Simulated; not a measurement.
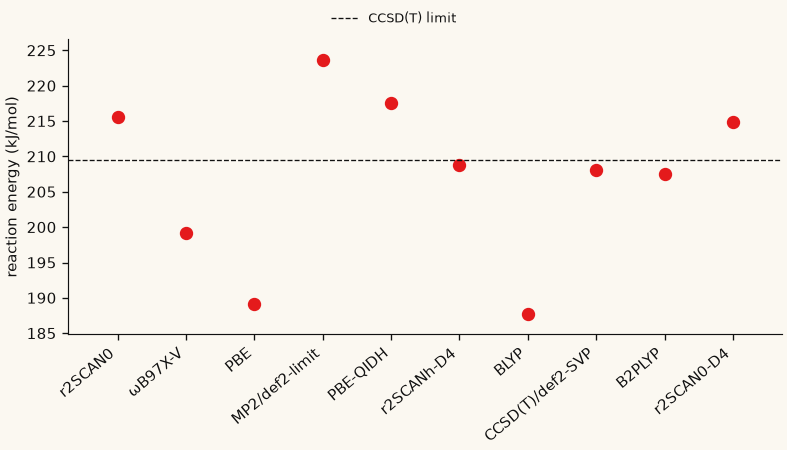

Electronic reaction energy of SiH₂O₂F₂ (O[Si](O)(F)F) + CH₂ClI (ClCI) → CH₃ClF₂OSi (O[Si](F)(F)CCl) + HOI (OI) (SMILES in brackets) at several levels (functionals in def2-TZVPP unless a basis is named), isolated molecules at PBE0-D4 triple-zeta geometries, minima by their frequencies, no zero-point or thermal terms. The line is frozen-core CCSD(T) at the basis limit (MP2 extrapolated from triple and quadruple zeta, plus CCSD(T) less MP2 in a smaller set). PBE-QIDH and B2PLYP hold a correlation term that converges slowly with the basis, so part of the distance to the limit is basis error. No dispersion term is added to r2SCAN0, PBE, PBE-QIDH, BLYP and B2PLYP. The distance of CCSD(T)/def2-SVP to the limit includes basis error. Core potentials past Kr.

> What range do the values span, the line included?

From 187.7 kJ/mol (BLYP) to 223.7 kJ/mol (MP2/def2-limit).

> Give the values.

```csv
level,kJ/mol,less CCSD(T) limit
r2SCAN0,215.6,6.1
ωB97X-V,199.1,−10.4
PBE,189.2,−20.3
MP2/def2-limit,223.7,14.2
PBE-QIDH,217.6,8.1
r2SCANh-D4,208.7,−0.8
BLYP,187.7,−21.8
CCSD(T)/def2-SVP,208.1,−1.4
B2PLYP,207.6,−2.0
r2SCAN0-D4,214.8,5.3
CCSD(T) limit,209.5,0.0
```

Known limits of this run: outer-core shells are correlated without core-valence functions, which makes the correlated values less sure; spin-orbit coupling is left out, and with I it can shift these values; one conformer of each flexible molecule.
